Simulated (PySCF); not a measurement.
# Run report: B³⁺, atomic calculation

- system: B³⁺, configuration 1s2, multiplicity 1.
- method: unrestricted PBE0, cc-pVDZ, non-relativistic, point nucleus (PySCF)

**What the run reported**

```
      quantity                                                                 value
       outcome                                                             converged
  total energy                                                    −21.993255 hartree
kinetic energy                                                     21.856221 hartree
SCF iterations                                                                     3
      hardware  1 thread of Arm Neoverse V1, 23 GiB of memory available, shared host
```

**What is odd here**

The input is odd on purpose: angular grid far too coarse. The program ran to the end. The state is spherical (⟨L²⟩ = 0), so a coarse angular grid should matter little or not at all here.

**The input**
```python
from pyscf import gto, scf, dft, mp, cc
import basis_set_exchange as bse
mol = gto.M(atom="B 0 0 0", charge=3, spin=0, symmetry="D2h",
            basis=gto.basis.parse(bse.get_basis("cc-pVDZ", elements=["B"], fmt="nwchem", header=False)))
mf = dft.UKS(mol, xc="PBE0")
mf.irrep_nelec = {'Ag': (1, 1)}
mf.kernel()
```

The script is an equivalent of what the driver set up; the driver started from orbitals of its own, so the log can be shorter than this script's would be, and it computed the properties (radii, ⟨L²⟩, response) afterwards. It also set what the script leaves out: ang = 26. It held the occupations shell by shell, which the script's counts by irreducible representation don't always enforce.

The run was one of a batch that the task file lists, launched with:
```bash
OMP_NUM_THREADS=1 python <driver script> TASK.json OUT
```

**Output (extracts)**
```
damping factor = 0
level_shift factor = 0
DIIS = <class 'pyscf.scf.diis.CDIIS'>
diis_start_cycle = 1
diis_space = 10
diis_damp = 0
SCF conv_tol = 1e-09
SCF conv_tol_grad = None
number electrons alpha = 1  beta = 1
XC functionals = PBE0
    C. Adamo and V. Barone.,  J. Chem. Phys. 110, 6158 (1999)
    M. Ernzerhof and G. E. Scuseria.,  J. Chem. Phys. 110, 5029 (1999)
cycle= 1 E= -21.9932545333762  delta_E= -0.000297  |g|= 0.000279  |ddm|= 0.0339
cycle= 2 E= -21.993254544007  delta_E= -1.06e-08  |g|= 1.82e-06  |ddm|= 0.000167
cycle= 3 E= -21.9932545440074  delta_E= -4.62e-13  |g|= 6.49e-09  |ddm|= 6.45e-07
converged SCF energy = -21.9932545440074  <S^2> = 4.4408921e-16  2S+1 = 1
```

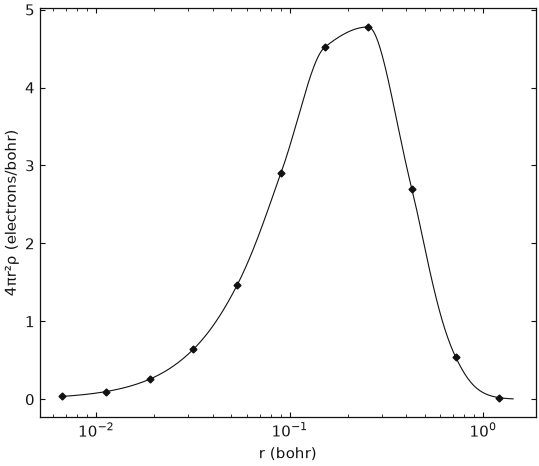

*Spherically averaged radial density 4πr²ρ of the mean field; markers are the stored points, which are sparse, and the line is a monotone interpolation between them.*

The largest stored value is 4.78 electrons/bohr at r = 0.26 bohr. Root-mean-square radii of the shells: 1s 0.379 bohr.

Cost: the PySCF run behind this needed 0.02 s of wall time on one thread of Arm Neoverse V1. The machine was shared with other jobs, which can slow a run.
